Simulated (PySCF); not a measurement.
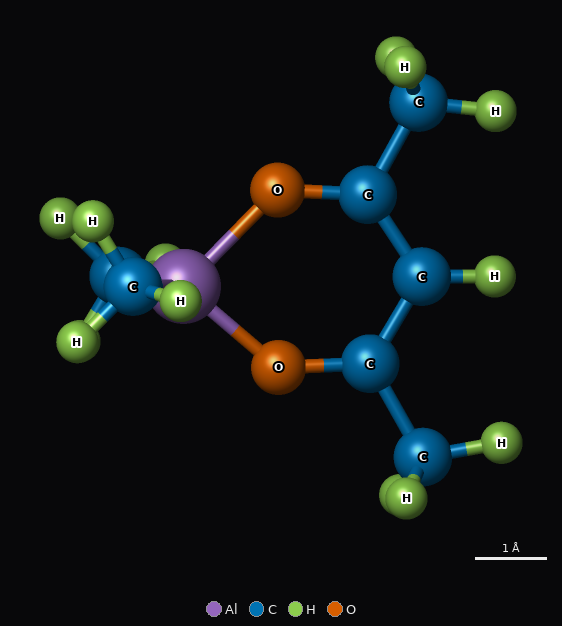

Fig. 1: The structure as given in the input (ball-and-stick view, seen on its broad side). Sticks mark near contacts.

**Geometry relaxation of C7H13AlO2**

System: C7H13AlO2 (AlMe2(acac)).
Method: PBE0-D3(BJ)/def2-SVP geometry optimisation, gas phase (PySCF 2.14.0).

### The input
```
{"job": {"xc": "PBE0", "basis": "def2-SVP", "d3": "d3bj", "grid": 1, "maxiter": 40, "shake": 0.03, "kind": "geom"}, "charge": 0, "multiplicity": 1}
Al     1.299190    -0.088800     0.874490
C      0.900350    -0.040260     2.828540
H     -0.189780     0.077520     3.112010
H      1.567480     0.781110     3.324190
H      1.262140    -0.974650     3.261820
C      2.994370     0.003890    -0.076280
H      2.992550    -0.156060    -1.153610
H      3.703210    -0.783220     0.301390
H      3.543080     0.940270     0.155780
O      0.174740     1.279180     0.139810
C     -0.886880     1.212290    -0.586940
C     -1.463490     2.525230    -1.018930
C     -1.514790     0.044330    -1.040700
C     -0.924970    -1.196350    -0.605990
C     -1.525000    -2.526450    -1.063890
O      0.165450    -1.247620     0.118490
H     -2.360370     2.401970    -1.653250
H     -1.767800     3.118090    -0.136100
H     -0.754500     3.077980    -1.591710
H     -2.388550     0.043300    -1.611070
H     -2.416130    -2.322360    -1.739120
H     -1.801860    -3.113530    -0.211180
H     -0.751180    -3.066210    -1.649510
```

The first line tells a small driver script what to run in PySCF; the rest is the geometry in Å.

Machine: 2 CPU threads, shared host.

Launch command:
```bash
OMP_NUM_THREADS=2 python <driver script> task.json out
```

### Log
```
step   0  E = -666.57413575  max force = 0.059584
step   1  E = -666.59187921  max force = 0.030054
step   2  E = -666.59371026  max force = 0.023396
step   3  E = -666.59789196  max force = 0.008294
step   4  E = -666.59814659  max force = 0.004374
step   5  E = -666.59839120  max force = 0.002135
step   6  E = -666.59844488  max force = 0.000866
step   7  E = -666.59846765  max force = 0.000459
step   8  E = -666.59848281  max force = 0.000556
step   9  E = -666.59848873  max force = 0.000419
optimisation converged
```

### Trajectory as extended XYZ (Å, eV, eV/Å), 10 frames, from step=0 to step=9
```
23
Properties=species:S:1:pos:R:3:forces:R:3 step=0 energy=-18138.40612
Al    1.2992   -0.0888    0.8745   -1.0277   1.2574   0.2090
C     0.9003   -0.0403    2.8285    0.8969   1.2726   0.2355
H    -0.1898    0.0775    3.1120    1.0285   0.0826  -0.3241
H     1.5675    0.7811    3.3242   -1.2971  -1.1108  -0.5966
H     1.2621   -0.9747    3.2618    0.0288  -0.4122   0.3395
C     2.9944    0.0039   -0.0763    1.1943  -0.5482   1.0567
H     2.9926   -0.1561   -1.1536   -0.2972   0.1726  -0.4387
H     3.7032   -0.7832    0.3014   -0.4056   0.2813  -0.0837
H     3.5431    0.9403    0.1558   -0.2370  -0.0197  -0.2187
O     0.1747    1.2792    0.1398   -1.0104   0.0863  -0.7317
C    -0.8869    1.2123   -0.5869    0.8542   0.9083   0.2361
C    -1.4635    2.5252   -1.0189   -1.4005  -0.4291   0.5363
C    -1.5148    0.0443   -1.0407    3.0639  -2.0317   2.4800
C    -0.9250   -1.1964   -0.6060    0.7282   0.4858  -0.0622
C    -1.5250   -2.5265   -1.0639    0.0946   1.7439  -1.3755
O     0.1655   -1.2476    0.1185   -2.5201  -1.4765  -1.6611
H    -2.3604    2.4020   -1.6533    0.1622  -0.0984   0.1702
H    -1.7678    3.1181   -0.1361    0.2547  -0.0354  -0.1136
H    -0.7545    3.0780   -1.5917    1.0067   0.7076  -0.4581
H    -2.3885    0.0433   -1.6111   -1.4745   0.1093  -1.0178
H    -2.4161   -2.3224   -1.7391    0.8694  -0.3742   0.8058
H    -1.8019   -3.1135   -0.2112   -0.2791  -0.6347   0.7554
H    -0.7512   -3.0662   -1.6495   -0.2332   0.0631   0.2571
23
Properties=species:S:1:pos:R:3:forces:R:3 step=1 energy=-18138.88894
Al    1.2305   -0.0871    0.8518   -0.5883   0.6923  -0.1624
C     0.9188   -0.0396    2.7893    0.5698  -0.3480  -0.1124
H    -0.1320    0.1152    3.0614   -0.1425   0.0509   0.0150
H     1.5297    0.7461    3.2606   -0.0738   0.1460   0.0492
H     1.2571   -0.9831    3.2577   -0.1217   0.0218   0.0126
C     2.9598   -0.0297   -0.0461    0.4733  -0.2834   0.2875
H     2.9256   -0.1608   -1.1389   -0.1216   0.0951  -0.0252
H     3.6338   -0.8242    0.3329   -0.1002   0.0266  -0.0357
H     3.4962    0.9103    0.1725   -0.0881   0.0666  -0.0911
O     0.1849    1.3515    0.1393    0.4468   0.3769   0.2189
C    -0.8499    1.2869   -0.5834    0.1459  -0.7840   0.1471
C    -1.4958    2.5684   -1.0204   -0.0451  -0.1033  -0.0146
C    -1.3946    0.0481   -0.9687   -1.5454  -0.2970  -1.0630
C    -0.9150   -1.2260   -0.6580    0.7195   0.6895   0.6883
C    -1.4961   -2.5391   -1.0716   -0.3265   0.5054  -0.3969
O     0.1253   -1.3200    0.0621    0.7758  -0.8459   0.4542
H    -2.3890    2.3974   -1.6367    0.0725  -0.0408   0.0277
H    -1.7879    3.1538   -0.1354    0.1001   0.0195   0.0296
H    -0.7743    3.1677   -1.5969    0.0394   0.0040   0.0785
H    -2.3025    0.0723   -1.5689   -0.0979   0.1143  -0.1278
H    -2.3799   -2.3966   -1.7010   -0.1564  -0.1287  -0.0411
H    -1.7530   -3.1315   -0.1810    0.0441   0.0522  -0.0001
H    -0.7344   -3.0904   -1.6425    0.0205  -0.0300   0.0617
23
Properties=species:S:1:pos:R:3:forces:R:3 step=2 energy=-18138.93877
Al    1.2234   -0.0679    0.8623   -0.1963   0.4698  -0.2495
C     0.9617    0.0033    2.7925    0.2263  -0.8160  -0.1533
H    -0.0856    0.1414    3.0587   -0.4370   0.0168   0.1192
H     1.5197    0.8173    3.2388    0.3543   0.5743   0.2588
H     1.3189   -0.9192    3.2954   -0.1212   0.1352  -0.0874
C     2.9698    0.0045   -0.0114    0.0405  -0.0678  -0.0406
H     2.9108   -0.1349   -1.1063   -0.0101   0.0149   0.0960
H     3.6552   -0.7630    0.3809    0.0537  -0.0771  -0.0083
H     3.4626    0.9737    0.1699   -0.0043   0.0626  -0.0084
O     0.1478    1.3100    0.1149    0.7979  -0.7351   0.4861
C    -0.8783    1.1778   -0.6063   -0.4472   0.6603  -0.2090
C    -1.4589    2.5018   -0.9890   -0.1747   0.0072  -0.5035
C    -1.4462   -0.0497   -1.0125   -0.0393   1.2031  -0.0912
C    -0.8663   -1.2507   -0.6359   -0.7080  -0.0601  -0.3025
C    -1.5486   -2.4728   -1.1205    0.3781  -0.8920   0.5093
O     0.1676   -1.3732    0.0866    0.2345  -0.3686   0.1365
H    -2.3559    2.4002   -1.6084   -0.0861   0.1054  -0.0872
H    -1.7012    3.0631   -0.0758   -0.0028  -0.0103   0.0472
H    -0.6868    3.0895   -1.5309   -0.2601  -0.2207   0.1580
H    -2.3556   -0.0511   -1.6414    0.5328   0.0646   0.3590
H    -2.4229   -2.2622   -1.7276   -0.2751   0.1161  -0.1718
H    -1.8423   -3.0888   -0.2478    0.0789   0.0324  -0.2071
H    -0.8317   -3.0593   -1.7078    0.0652  -0.2148  -0.0504
23
Properties=species:S:1:pos:R:3:forces:R:3 step=3 energy=-18139.05256
Al    1.2292   -0.0719    0.8610   -0.2054   0.4265  -0.1570
C     0.9638   -0.0311    2.7973    0.1724  -0.1656   0.0454
H    -0.0932    0.1148    3.0678   -0.0548  -0.0006   0.0217
H     1.5419    0.7840    3.2631   -0.0127   0.0529   0.0067
H     1.3053   -0.9641    3.2819   -0.0538   0.0355  -0.0139
C     2.9786   -0.0153   -0.0114    0.0835  -0.0748   0.0674
H     2.9169   -0.1405   -1.1055   -0.0182   0.0102   0.0148
H     3.6557   -0.7991    0.3697    0.0015  -0.0164  -0.0226
H     3.4842    0.9466    0.1812   -0.0157   0.0207  -0.0135
O     0.1762    1.3253    0.1325    0.0467  -0.0279  -0.0138
C    -0.8616    1.2361   -0.5940   -0.1666  -0.1467  -0.0610
C    -1.4958    2.5238   -1.0208    0.1709   0.0564   0.0169
C    -1.4343    0.0148   -1.0020    0.0976   0.0518   0.0277
C    -0.8862   -1.2244   -0.6411   -0.1409   0.0640  -0.0286
C    -1.5302   -2.4923   -1.1022    0.0601  -0.0859   0.0638
O     0.1555   -1.3600    0.0821   -0.0909  -0.1915  -0.0802
H    -2.3889    2.3769   -1.6404    0.0294  -0.0143   0.0102
H    -1.7601    3.1022   -0.1232   -0.0012   0.0383   0.0161
H    -0.7506    3.1179   -1.5763   -0.0648  -0.0157   0.0392
H    -2.3333    0.0406   -1.6250    0.1636  -0.0420   0.1076
H    -2.4185   -2.3212   -1.7192   -0.0404   0.0324  -0.0135
H    -1.8027   -3.0968   -0.2214    0.0251   0.0200  -0.0453
H    -0.7948   -3.0766   -1.6759    0.0146  -0.0272   0.0121
23
Properties=species:S:1:pos:R:3:forces:R:3 step=4 energy=-18139.05949
Al    1.2150   -0.0509    0.8459   -0.1245   0.2249  -0.0308
C     0.9507   -0.0433    2.7864    0.0817   0.0065   0.0344
H    -0.1100    0.0946    3.0581    0.0261  -0.0041  -0.0048
H     1.5225    0.7723    3.2654   -0.0488  -0.0290  -0.0145
H     1.2902   -0.9811    3.2586   -0.0088  -0.0062  -0.0001
C     2.9707   -0.0030   -0.0184    0.0393  -0.0456   0.0623
H     2.9054   -0.1221   -1.1124   -0.0064   0.0038  -0.0125
H     3.6443   -0.7924    0.3576   -0.0102   0.0033  -0.0153
H     3.4769    0.9587    0.1754   -0.0041   0.0004  -0.0071
O     0.1694    1.3388    0.1237    0.2238  -0.1968   0.1271
C    -0.8679    1.2372   -0.5997   -0.0692   0.0839  -0.0475
C    -1.4732    2.5417   -1.0144   -0.1011  -0.0584  -0.0564
C    -1.4363    0.0147   -1.0032   -0.0345   0.0024  -0.0228
C    -0.9002   -1.2294   -0.6419    0.1766  -0.0039   0.0897
C    -1.5230   -2.5153   -1.0872   -0.0918   0.0895  -0.0783
O     0.1443   -1.3583    0.0786   -0.0195  -0.0941  -0.0245
H    -2.3670    2.4160   -1.6361   -0.0242   0.0228  -0.0147
H    -1.7266    3.1207   -0.1127    0.0013  -0.0222  -0.0055
H    -0.7194    3.1267   -1.5632    0.0072  -0.0144  -0.0033
H    -2.3289    0.0380   -1.6256   -0.0240  -0.0005  -0.0110
H    -2.4163   -2.3636   -1.7063    0.0130  -0.0086   0.0130
H    -1.7850   -3.1113   -0.1998   -0.0003   0.0137   0.0096
H    -0.7782   -3.0991   -1.6507   -0.0013   0.0326   0.0129
23
Properties=species:S:1:pos:R:3:forces:R:3 step=5 energy=-18139.06614
Al    1.2173   -0.0403    0.8471   -0.0308   0.0911   0.0411
C     0.9600   -0.0533    2.7897    0.0033   0.0318  -0.0017
H    -0.1013    0.0775    3.0631    0.0166  -0.0064  -0.0030
H     1.5233    0.7621    3.2759   -0.0098  -0.0095   0.0063
H     1.3007   -0.9939    3.2541    0.0138  -0.0152  -0.0067
C     2.9786   -0.0016   -0.0084   -0.0187  -0.0038   0.0172
H     2.9110   -0.1177   -1.1029    0.0076  -0.0027  -0.0111
H     3.6478   -0.7948    0.3657   -0.0046  -0.0001  -0.0028
H     3.4857    0.9598    0.1842    0.0101  -0.0082   0.0017
O     0.1755    1.3411    0.1245    0.0990  -0.0243   0.0541
C    -0.8636    1.2406   -0.5995   -0.0588  -0.0481  -0.0552
C    -1.4861    2.5322   -1.0284    0.0117  -0.0116   0.0374
C    -1.4239    0.0146   -0.9966   -0.0587   0.1098  -0.0315
C    -0.8888   -1.2270   -0.6334    0.0906  -0.0295   0.0209
C    -1.5325   -2.4968   -1.0902   -0.0157  -0.0104  -0.0083
O     0.1541   -1.3641    0.0857   -0.0190  -0.0611  -0.0274
H    -2.3783    2.3909   -1.6493   -0.0069  -0.0022   0.0001
H    -1.7452    3.1170   -0.1321   -0.0064  -0.0075  -0.0066
H    -0.7390    3.1204   -1.5818    0.0163   0.0082  -0.0159
H    -2.3154    0.0320   -1.6190   -0.0546   0.0009  -0.0304
H    -2.4245   -2.3263   -1.7060    0.0269  -0.0016   0.0127
H    -1.8020   -3.0953   -0.2069   -0.0090  -0.0097   0.0129
H    -0.7963   -3.0874   -1.6571   -0.0030   0.0100  -0.0037
23
Properties=species:S:1:pos:R:3:forces:R:3 step=6 energy=-18139.06760
Al    1.2132   -0.0354    0.8487    0.0115   0.0445   0.0342
C     0.9640   -0.0519    2.7920   -0.0152   0.0072  -0.0071
H    -0.0962    0.0748    3.0694   -0.0040  -0.0072   0.0063
H     1.5253    0.7628    3.2804    0.0069   0.0014   0.0054
H     1.3084   -0.9941    3.2510    0.0126  -0.0053  -0.0088
C     2.9765   -0.0051   -0.0027   -0.0244   0.0049  -0.0112
H     2.9105   -0.1211   -1.0978    0.0086  -0.0012   0.0007
H     3.6400   -0.8022    0.3722    0.0024  -0.0073   0.0037
H     3.4894    0.9532    0.1900    0.0116  -0.0065   0.0046
O     0.1747    1.3401    0.1231    0.0040  -0.0171  -0.0084
C    -0.8654    1.2405   -0.6028   -0.0401  -0.0113  -0.0252
C    -1.4873    2.5327   -1.0283    0.0222   0.0107   0.0163
C    -1.4283    0.0174   -1.0030    0.0358   0.0233   0.0199
C    -0.8873   -1.2244   -0.6385    0.0034  -0.0296   0.0135
C    -1.5306   -2.4951   -1.0936    0.0016  -0.0179   0.0102
O     0.1538   -1.3633    0.0821   -0.0237   0.0070  -0.0294
H    -2.3801    2.3931   -1.6490    0.0016  -0.0022   0.0019
H    -1.7463    3.1151   -0.1307   -0.0048   0.0019  -0.0006
H    -0.7395    3.1217   -1.5811   -0.0004   0.0030  -0.0048
H    -2.3220    0.0349   -1.6245   -0.0030  -0.0048  -0.0017
H    -2.4217   -2.3254   -1.7088   -0.0063   0.0003  -0.0115
H    -1.7999   -3.0936   -0.2096   -0.0005   0.0043  -0.0010
H    -0.7940   -3.0850   -1.6603    0.0001   0.0016  -0.0071
23
Properties=species:S:1:pos:R:3:forces:R:3 step=7 energy=-18139.06822
Al    1.2102   -0.0289    0.8503    0.0231   0.0064   0.0220
C     0.9650   -0.0529    2.7938   -0.0214   0.0090  -0.0019
H    -0.0947    0.0672    3.0761   -0.0003  -0.0066   0.0059
H     1.5253    0.7602    3.2862    0.0037  -0.0034   0.0001
H     1.3149   -0.9975    3.2441    0.0107  -0.0012  -0.0070
C     2.9749   -0.0066    0.0015   -0.0119   0.0031  -0.0149
H     2.9120   -0.1222   -1.0938    0.0043   0.0024   0.0037
H     3.6318   -0.8090    0.3774   -0.0016  -0.0059   0.0052
H     3.4956    0.9470    0.1961    0.0078  -0.0048   0.0040
O     0.1729    1.3419    0.1218   -0.0236  -0.0081  -0.0215
C    -0.8676    1.2420   -0.6051    0.0015   0.0094   0.0053
C    -1.4874    2.5354   -1.0293    0.0038   0.0051  -0.0016
C    -1.4291    0.0192   -1.0050    0.0199  -0.0119   0.0122
C    -0.8873   -1.2233   -0.6400   -0.0091  -0.0051   0.0026
C    -1.5299   -2.4945   -1.0966    0.0081  -0.0009   0.0097
O     0.1530   -1.3608    0.0813   -0.0196   0.0115  -0.0181
H    -2.3803    2.3968   -1.6502    0.0013   0.0000   0.0001
H    -1.7470    3.1174   -0.1317    0.0002   0.0007   0.0013
H    -0.7393    3.1242   -1.5822   -0.0020  -0.0011   0.0012
H    -2.3233    0.0350   -1.6266    0.0063   0.0001   0.0024
H    -2.4200   -2.3248   -1.7135   -0.0019   0.0013  -0.0045
H    -1.8003   -3.0932   -0.2131    0.0004   0.0018  -0.0031
H    -0.7921   -3.0830   -1.6631    0.0001  -0.0015  -0.0032
23
Properties=species:S:1:pos:R:3:forces:R:3 step=8 energy=-18139.06864
Al    1.2072   -0.0219    0.8525    0.0129  -0.0215  -0.0004
C     0.9640   -0.0571    2.7956   -0.0155   0.0043   0.0002
H    -0.0948    0.0536    3.0847    0.0014  -0.0046   0.0030
H     1.5233    0.7530    3.2940    0.0014   0.0003   0.0004
H     1.3222   -1.0047    3.2335    0.0058   0.0012  -0.0030
C     2.9735   -0.0092    0.0069    0.0063   0.0004  -0.0062
H     2.9151   -0.1223   -1.0889   -0.0020   0.0051   0.0028
H     3.6202   -0.8199    0.3837   -0.0060  -0.0034   0.0030
H     3.5057    0.9371    0.2064    0.0018  -0.0022   0.0025
O     0.1701    1.3453    0.1207   -0.0286   0.0049  -0.0179
C    -0.8701    1.2454   -0.6072    0.0286   0.0135   0.0195
C    -1.4880    2.5395   -1.0316   -0.0104   0.0002  -0.0102
C    -1.4303    0.0227   -1.0072   -0.0064  -0.0232  -0.0013
C    -0.8880   -1.2198   -0.6416   -0.0122   0.0091  -0.0092
C    -1.5278   -2.4918   -1.0997    0.0007   0.0057  -0.0031
O     0.1512   -1.3557    0.0801    0.0114   0.0105   0.0115
H    -2.3806    2.4015   -1.6533    0.0017   0.0011   0.0001
H    -1.7485    3.1216   -0.1343    0.0035   0.0009   0.0014
H    -0.7392    3.1275   -1.5845   -0.0010  -0.0015   0.0043
H    -2.3239    0.0373   -1.6296    0.0084   0.0036   0.0036
H    -2.4166   -2.3228   -1.7190   -0.0026  -0.0009  -0.0002
H    -1.7994   -3.0912   -0.2171    0.0005  -0.0011  -0.0026
H    -0.7881   -3.0786   -1.6657    0.0001  -0.0024   0.0018
23
Properties=species:S:1:pos:R:3:forces:R:3 step=9 energy=-18139.06880
Al    1.2061   -0.0197    0.8540   -0.0022  -0.0216  -0.0115
C     0.9623   -0.0606    2.7968   -0.0030   0.0034   0.0014
H    -0.0962    0.0439    3.0891    0.0004  -0.0032   0.0009
H     1.5204    0.7485    3.2983   -0.0028   0.0002  -0.0008
H     1.3260   -1.0092    3.2282    0.0022   0.0013   0.0002
C     2.9735   -0.0111    0.0108    0.0110   0.0002   0.0018
H     2.9175   -0.1207   -1.0853   -0.0035   0.0045   0.0009
H     3.6133   -0.8275    0.3874   -0.0052  -0.0025  -0.0005
H     3.5122    0.9304    0.2150   -0.0006  -0.0012   0.0022
O     0.1688    1.3472    0.1209   -0.0131   0.0083  -0.0059
C    -0.8707    1.2479   -0.6078    0.0215   0.0057   0.0141
C    -1.4881    2.5421   -1.0326   -0.0087  -0.0019  -0.0068
C    -1.4304    0.0251   -1.0086   -0.0089  -0.0169  -0.0043
C    -0.8882   -1.2174   -0.6434   -0.0103   0.0106  -0.0078
C    -1.5272   -2.4895   -1.1031    0.0022   0.0074  -0.0044
O     0.1505   -1.3528    0.0791    0.0119   0.0040   0.0124
H    -2.3802    2.4044   -1.6550    0.0008   0.0008   0.0000
H    -1.7489    3.1243   -0.1355    0.0028   0.0006   0.0009
H    -0.7387    3.1299   -1.5849    0.0002  -0.0003   0.0028
H    -2.3233    0.0401   -1.6319    0.0043   0.0026   0.0014
H    -2.4154   -2.3205   -1.7233    0.0000   0.0004   0.0021
H    -1.7996   -3.0896   -0.2213    0.0005  -0.0011  -0.0009
H    -0.7867   -3.0757   -1.6686    0.0004  -0.0016   0.0022
```

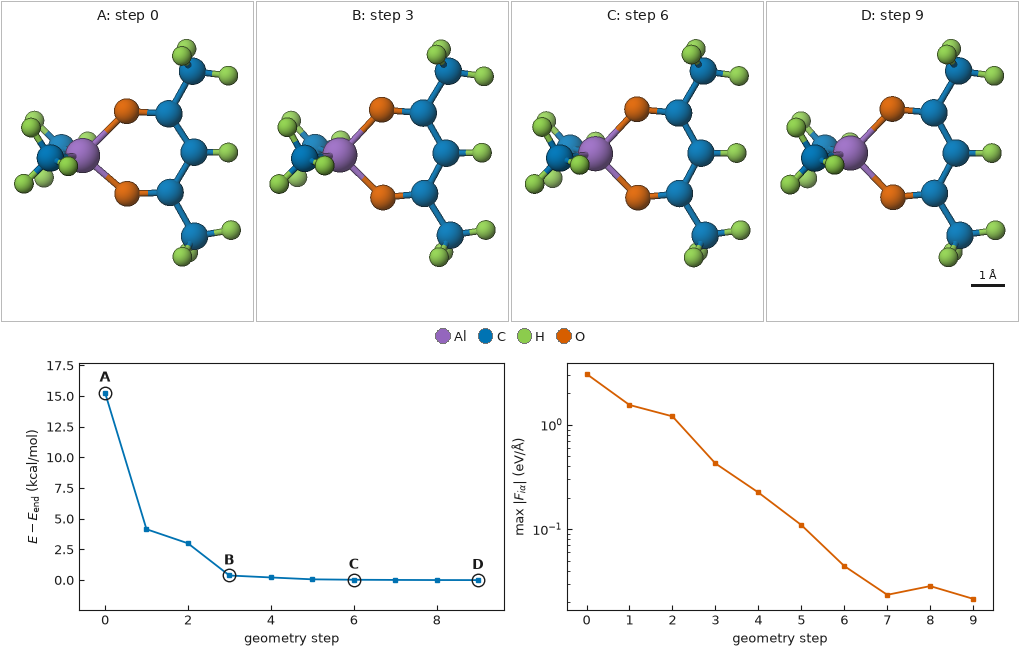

Fig. 2: Frames of the relaxation (ball-and-stick view, seen on its broad side) above the curves, on which the letters mark them (steps are counted from 0).

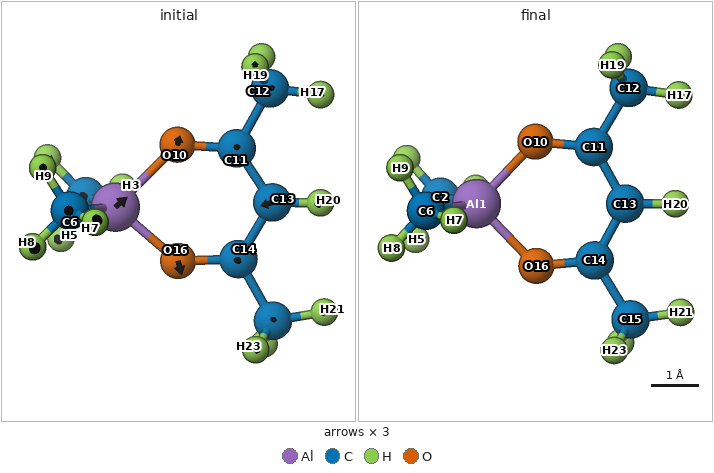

Fig. 3: Before (left) and after (right) the relaxation, at one scale (ball-and-stick view, seen on its broad side). The black arrows give the displacements, magnified 3 times. Over 9 geometry steps the energy falls by 15.3 kcal/mol. The largest force component goes from 3.1 to 0.022 eV/Å. The largest moves after the best rigid fit, 0.12 Å, are those of Al1 and H8. By element the largest moves are H 0.12 Å, Al 0.12 Å, O 0.11 Å, C 0.09 Å. Among the contacts that change: Al1–O16 1.789 → 1.869 Å, C2–H4 1.168 → 1.103 Å, Al1–O10 1.917 → 1.866 Å, C13–H20 1.043 → 1.089 Å. Among the angles that change: Al1–O16–C14 137.4° → 128.4°, C2–Al1–C6 130.7° → 122.7°, C11–C13–C14 115.9° → 122.9°. (Atoms are counted from 1 in the order of the input.)

### Summary

| quantity | value |
| --- | --- |
| outcome | converged |
| total energy | −666.598489 hartree |
| dipole moment | 4.32 D |
| point group | C2 |
| wall time | 1.8 min (CPU time 4.5 min) |
| peak memory | 1.1 GiB |

Hardware used: 2 threads of Intel Xeon 6975P-C. The machine was shared with other jobs.
